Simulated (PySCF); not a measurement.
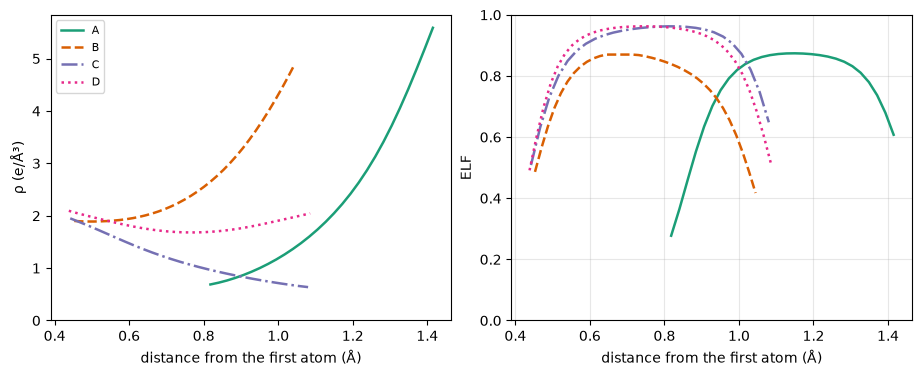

Figure 1: C7H17AlO2 (AlMe2(mmp)). Total electron density and ELF along straight lines between neighbouring atoms. The curves leave out the atomic cores.

Geometry: PBE0-D3(BJ)/def2-SVP.

Computed with PySCF 2.14.0, PBE0/pcSseg-1 Al:pcSseg-2, SCF density, gas phase, non-relativistic.

```xyz
27

Al    1.1550    0.2885    0.7703
C     0.9979    0.1319    2.7247
H     1.4134   -0.8146    3.1129
H    -0.0486    0.2034    3.0674
H     1.5499    0.9396    3.2359
C     2.8724   -0.1121   -0.0943
H     3.6206    0.6650    0.1410
H     2.8002   -0.1619   -1.1932
H     3.3026   -1.0672    0.2549
O     0.0473    1.4319   -0.0007
C    -0.9266    0.9212   -0.8553
C    -0.3637    0.7613   -2.2706
C    -2.1398    1.8431   -0.8597
C    -1.3414   -0.4526   -0.3002
O    -0.1290   -1.1071    0.0858
C    -0.2760   -2.3884    0.6608
H     0.0358    1.7286   -2.6065
H     0.4619    0.0337   -2.2786
H    -1.1316    0.4278   -2.9864
H    -1.8444    2.8241   -1.2585
H    -2.5020    1.9922    0.1682
H    -2.9607    1.4472   -1.4785
H    -1.8653   -1.0787   -1.0414
H    -1.9766   -0.3346    0.5961
H     0.7279   -2.7563    0.9086
H    -0.7469   -3.0738   -0.0610
H    -0.8851   -2.3381    1.5785
```

**Which curve belongs to which contact (Al–O, C–Al, C–C and C–O)? The first atom named is at distance zero.**

Curve A: Al–O (1.77 Å): ρ is about 0.81 e/Å³ halfway; the ELF peaks at about 0.85 in the valence shell of O, 0.6 Å from its nucleus, and is about 0.55 at the midpoint. Curve B: C–O (1.39 Å): ρ is about 2.1 e/Å³ halfway, with its minimum of 1.9 e/Å³ about 0.5 Å from C; the ELF peaks at about 0.85 between the atoms: a polar covalent bond. Curve C: C–Al (1.96 Å): ρ at the midpoint is about 0.73 e/Å³; the ELF peaks at about 0.95 between the atoms; a polar covalent bond. Curve D: C–C (1.52 Å): the density is about 1.7 e/Å³ at the midpoint; the ELF peaks at about 0.95 between the atoms, as expected for a shared electron pair.

Run time: the PBE0/pcSseg-1 Al:pcSseg-2 NMR shielding run behind this (27 atoms in its input) needed 70 s of wall time on 2 threads of Intel Xeon Platinum 8259CL, with a peak memory of 2.2 GiB. The host was shared with other jobs, which can slow a run.
